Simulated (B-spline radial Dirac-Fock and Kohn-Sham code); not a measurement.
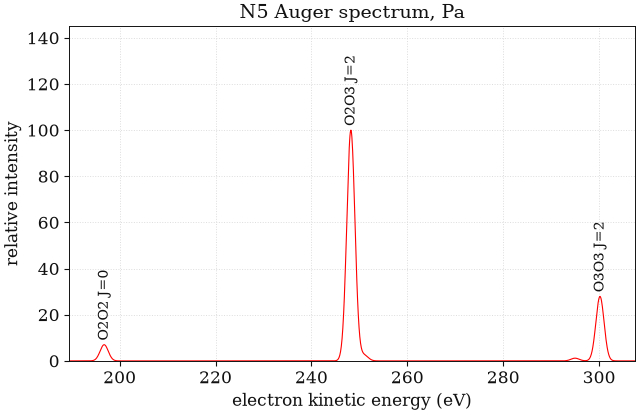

The Auger multiplet of an N5 hole with both final holes in O23, lines labelled by the leading pair of holes and J, broadened by 2.0 eV full width. Kinetic energies count from the vacuum level; very weak lines are left out. Lines are named by their largest jj component, which in light atoms can differ from the customary names. It refers to neutral protactinium, configuration [Rn] 5f3 6d1 7s1, which is not the ground configuration. Method: Dirac–Fock ΔSCF energies in intermediate coupling of the two holes, Coulomb rates, valence shells as spectators (computed with a radial B-spline solver).

Which line is strongest?

Answer. N5-O2O3 J=2 at 248.2 eV, 72 % of the multiplet.

Which of the lines shown has the highest kinetic energy, and why?

Answer. N5-O3O3 J=2 at 300.2 eV: its two-hole final state is the least tightly bound of those shown, so the most energy is left to the electron.
